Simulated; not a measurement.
# SiHCl: single-point calculation

System: SiHCl, SMILES [SiH]Cl.
Method: CCSDT/6-31+G*, RHF, sfX2C.

The geometry comes from this level: PBE0-D4/def2-TZVP.

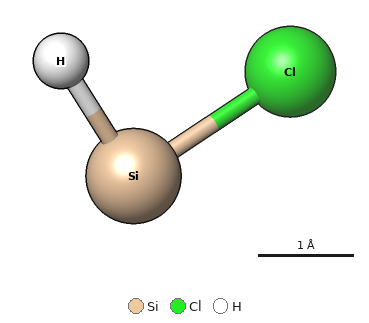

Fig. 1: The structure (ball-and-stick view, seen at an oblique angle). Bond lengths as drawn: Cl–Si 2.08 Å and H–Si 1.53 Å.

### Results in brief

| quantity | value |
| --- | --- |
| outcome | converged |
| total energy | −751.000095 hartree |
| SCF energy | −750.764546 hartree |
| MP2 energy | −750.962643 hartree |
| correlation energy | −0.235549 hartree |
| basis functions | 48 |
| T1 diagnostic | 0.016 |
| SCF solution under orbital rotations | stable within restricted orbitals |
| HOMO of the SCF reference | −9.60 eV |
| LUMO of the SCF reference | −0.08 eV |
| hardware | 1 thread of Intel Xeon (Granite Rapids), 16 GiB of memory available, shared host |
| wall time | 2.3 s |
| peak memory | 0.2 GiB |

### Notes

The input asks for low accuracy.

### The input
```yaml
crystal:
  periodic: [false, false, false]
  atoms:
    - {symbol: Si, position_ang: [-0.548300, 0.570970, -0.233910]}
    - {symbol: Cl, position_ang: [1.275420, 0.352820, 0.736230]}
    - {symbol: H, position_ang: [-0.727130, -0.923790, -0.502320]}
basis:
  gaussian:
    orbitals: 6-31+G_st_.json
output: {orbitals: {seedname: orbitals}}
hamiltonian:
  pseudopotentials: {relativity: scalar}
correlation:
  method: ccsdt
  electrons: outside_noble_gas
accuracy: low
```

Launched with:
```bash
dft run in.yaml --threads 1 --pin off --max-ram 3480MiB --events-out events.jsonl --progress --plain --runs-dir runs
```

### What the program printed
```
Functional definition: HF
  name "HF"
  exchange = exact_x
  correlation = 0
754 factors; integrals over basis functions are off by at most 1.8e-7 eV
mean field evaluation 1: about -20428.7503 eV, gradient 1.2e1 eV
mean field evaluation 2: about -20428.7575 eV, gradient 1.2e1 eV
mean field evaluation 4: about -20429.3321 eV, gradient 1.2e0 eV
mean field evaluation 8: about -20429.3441 eV, gradient 1.0e-3 eV
mean field evaluation 16: about -20429.3441 eV, gradient 4.6e-6 eV
mean field -20429.34405383 eV, -750.7645464714 hartree, gradient 4.6e-6 eV, S^2 0.000000; 0 other end points of the search recorded, 0 dependent functions left out; unrestricted orbitals would lower it
10 core orbitals not correlated: weight in the atoms' cores, before any rotation towards them, 1.000 or more for the frozen orbitals, at most 0.000 for the correlated occupied ones
reference -20429.34405383 eV, -750.7645464714 hartree; 6, 6 occupied and 32, 32 virtual orbitals, 754 factors
second order -5.39048206 eV of doubles, -0.00000000 eV of singles
cycle   1  -5.94753913 eV  change   -5.6e-1 eV  update   8.1e-2
cycle   2  -6.28844935 eV  change   -3.4e-1 eV  update   3.7e-2
cycle   3  -6.42454079 eV  change   -1.4e-1 eV  update   2.4e-2
cycle   4  -6.40839759 eV  change    1.6e-2 eV  update   7.1e-3
cycle   5  -6.40825021 eV  change    1.5e-4 eV  update   3.6e-3
cycle   6  -6.40993408 eV  change   -1.7e-3 eV  update   1.4e-3
cycle   7  -6.40962185 eV  change    3.1e-4 eV  update   6.6e-4
cycle   8  -6.40950414 eV  change    1.2e-4 eV  update   2.6e-4
cycle   9  -6.40961104 eV  change   -1.1e-4 eV  update   1.3e-4
cycle  10  -6.40959594 eV  change    1.5e-5 eV  update   5.6e-5
cycle  11  -6.40959692 eV  change   -9.8e-7 eV  update   2.6e-5
cycle  12  -6.40959908 eV  change   -2.2e-6 eV  update   1.2e-5
cycle  13  -6.40959637 eV  change    2.7e-6 eV  update   4.7e-6
cycle  14  -6.40959987 eV  change   -3.5e-6 eV  update   2.4e-6
cycle  15  -6.40960254 eV  change   -2.7e-6 eV  update   9.9e-7
cycle  16  -6.40960302 eV  change   -4.8e-7 eV  update   4.1e-7
Total energy: -20435.75365685 eV, -751.0000950378 hartree
Relativity: scalar
```

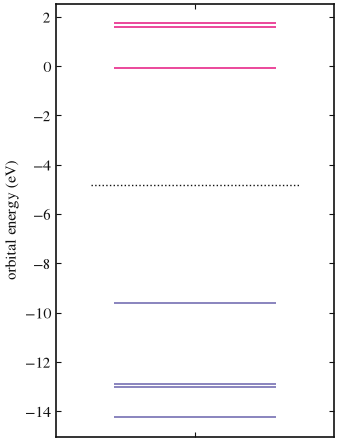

Fig. 2: Orbital energies near the frontier (SCF reference); the dotted line parts filled from empty levels, and levels within 0.02 eV of each other stand side by side. Highest filled −9.60 eV, lowest empty −0.08 eV, 9.52 eV apart.
